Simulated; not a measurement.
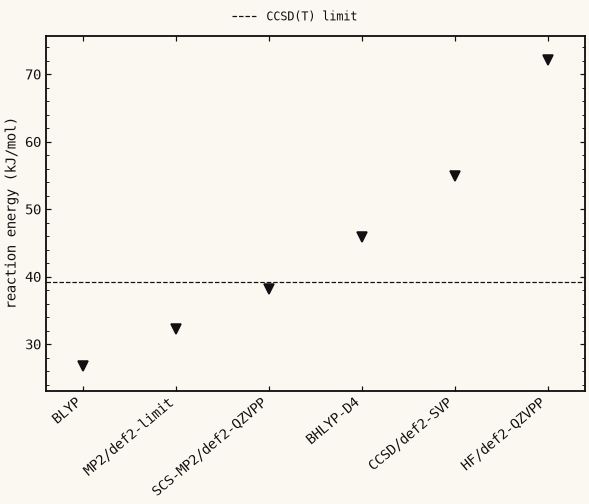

Electronic reaction energy of BSiH₃F₂ (B[SiH](F)F) + ZnNH₂Br ([NH2][Zn][Br]) → SiHBrF₂ (F[SiH](F)Br) + ZnBNH₄ ([BH2][Zn][NH2]) (SMILES in brackets) at several levels (functionals in def2-TZVPP unless a basis is named), isolated molecules at PBE0-D4 triple-zeta geometries, minima by their frequencies, no zero-point or thermal terms. The line is frozen-core CCSD(T) at the basis limit (MP2 extrapolated from triple and quadruple zeta, plus CCSD(T) less MP2 in a smaller set). Choice of cores on heavy atoms: Zn/Cu 3s3p. No dispersion term is added to BLYP. The distance of SCS-MP2/def2-QZVPP and CCSD/def2-SVP to the limit includes basis error.

Q: What do zero-point energy and temperature add?

A: Zero-point change −1.3 kJ/mol; at 298.15 K and 1 bar the CCSD(T) limit plus thermal terms gives an enthalpy of reaction of 38.4 and a free energy of 39.4 kJ/mol (harmonic PBE0-D4 modes, ideal gas).

Q: What range do the values span, the line included?

A: From 26.7 kJ/mol (BLYP) to 72.1 kJ/mol (HF/def2-QZVPP).

Known limits of this run: no scalar relativity up to krypton; outer-core shells are correlated without core-valence functions, which makes the correlated values less sure.
